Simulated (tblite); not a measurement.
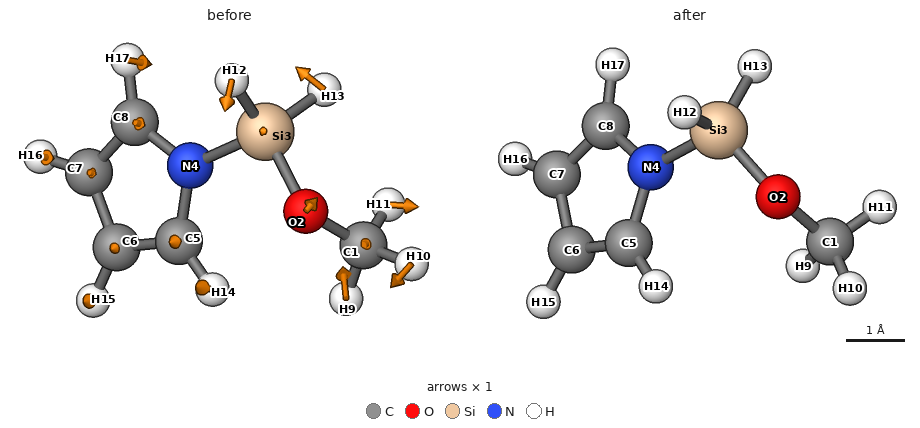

The structure of C5H9NOSi before (left) and after (right) a relaxation, at one scale. The orange arrows give the displacements, at their true length.

The picture is a ball-and-stick view, seen at a tilt.

Method: GFN2-xTB geometry optimisation, gas phase in tblite 0.8.0. 

Q: What changed between the two?

A: The largest move after the best rigid fit is that of H9, 0.81 Å. Largest moves by element: H 0.81 Å, O 0.38 Å, C 0.32 Å, Si 0.15 Å, N 0.06 Å. Some distances before and after: O2–Si3 1.712 → 1.613 Å, C1–H10 1.140 → 1.091 Å, Si3–N4 1.798 → 1.753 Å, C1–O2 1.365 → 1.399 Å. Bond angles that change, for instance: C1–O2–Si3 115.2° → 131.2°, O2–Si3–H12 111.1° → 99.2°, N4–C5–H14 127.8° → 120.4°. Among other motions, torsion angles change about C1–O2 by about 55°, Si3–N4 by about 40°, O2–Si3 by about 25°. After 129 geometry steps the energy has fallen by 12.9 kcal/mol.

The GFN2-xTB geometry optimisation behind this (17 atoms in its input) needed 1.5 s of wall time on one thread of Arm Neoverse N1, with a peak memory of 0.18 GiB. The host was shared, so the time is rough.
